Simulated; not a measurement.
# Bands of 2H-MoTe₂ 4 layers, 2H (AA') along high-symmetry lines in an electric field

2H-MoTe₂ 4 layers, 2H (AA'); a = 3.499 Å in the plane. A PBE calculation by the program (a plane-wave cutoff of 420 eV and 18 × 18 × 1 k-points). The field stands at right angles to the layer. Each panel has its zero at its own valence-band top.

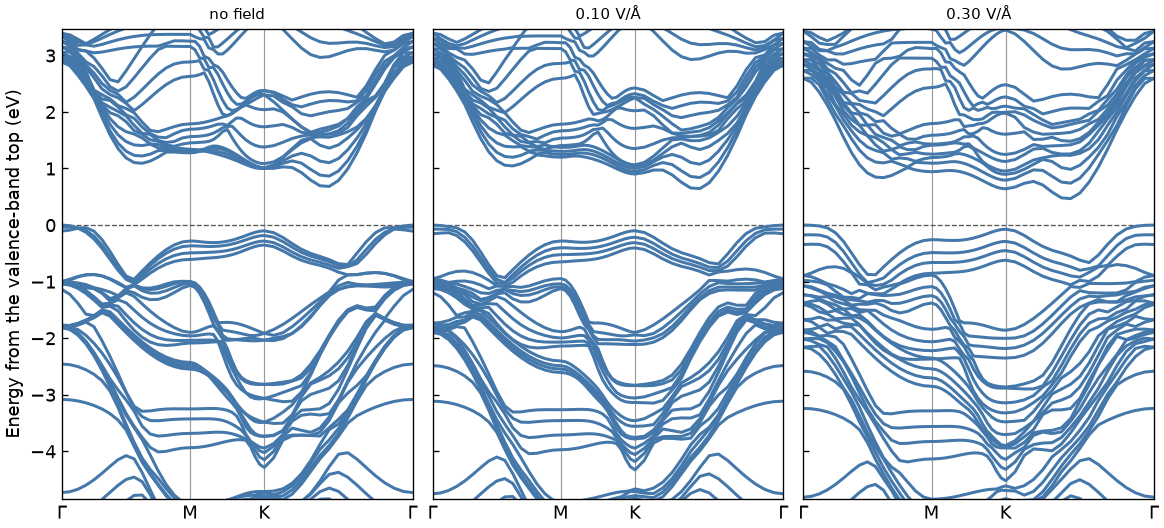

| field | gap on the path (eV) | smallest vertical gap (eV) | valence top | conduction bottom |
| --- | --- | --- | --- | --- |
| no field | 0.68 | 1.10 | Γ | between K and Γ (about 44 % of the way from K) |
| 0.10 V/Å | 0.64 | 1.00 | Γ | between K and Γ (about 44 % of the way from K) |
| 0.30 V/Å | 0.47 | 0.71 | Γ | between K and Γ (about 44 % of the way from K) |

The gap on this path is largest with no field, 0.68 eV, and smallest with 0.30 V/Å, 0.47 eV. Spin–orbit coupling is left out.

Measured cost of the runs behind these results (PBE-D3(BJ), Te2Mo, 12 atoms, k-mesh 18×18×1, cutoff 420 eV), all on 4 threads of Intel Xeon Platinum 8488C (Sapphire Rapids), shared host:

| run | runs | wall time |
| --- | --- | --- |
| SCF, bands and DOS | 1 | 83 s |
| SCF and bands | 2 | 84 to 86 s each |
